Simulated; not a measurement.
```sh
dft run in.yaml --threads 2 --pin off --events-out ev --progress --plain --max-ram 4352MiB
```

```yaml
crystal:
  periodic: [false, false, false]
  atoms:
    - {symbol: C, position_ang: [0.651963, 0.726241, -0.332031]}
    - {symbol: B, position_ang: [-0.382548, -0.148351, 0.245413]}
    - {symbol: C, position_ang: [-1.063526, -1.454804, 0.491764]}
    - {symbol: F, position_ang: [-2.042228, -1.868564, 1.114134]}
    - {symbol: H, position_ang: [1.645285, 0.353644, -0.021480]}
    - {symbol: H, position_ang: [0.641664, 0.610720, -1.431305]}
    - {symbol: H, position_ang: [0.549389, 1.781113, -0.066494]}
basis:
  gaussian: {orbitals: def2-TZVPP}
total_charge: 1
correlation: {method: ccsd_t}
```

Describe the molecule in this file.

Formula C₂H₃BF⁺. The point group is Cs. Coordination: 1 C tetrahedral; 1 B bent; 1 C bent.

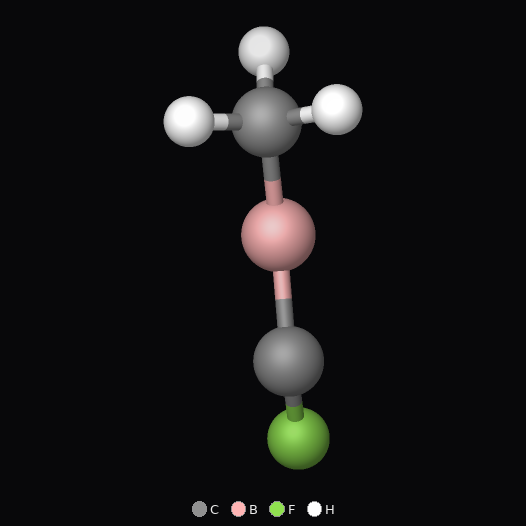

Cost: the CCSD(T)/def2-TZVPP run behind this (7 atoms in its input) took 28 s (wall time) on 2 threads of Arm Neoverse V2. The host was shared, and the program was a development build.
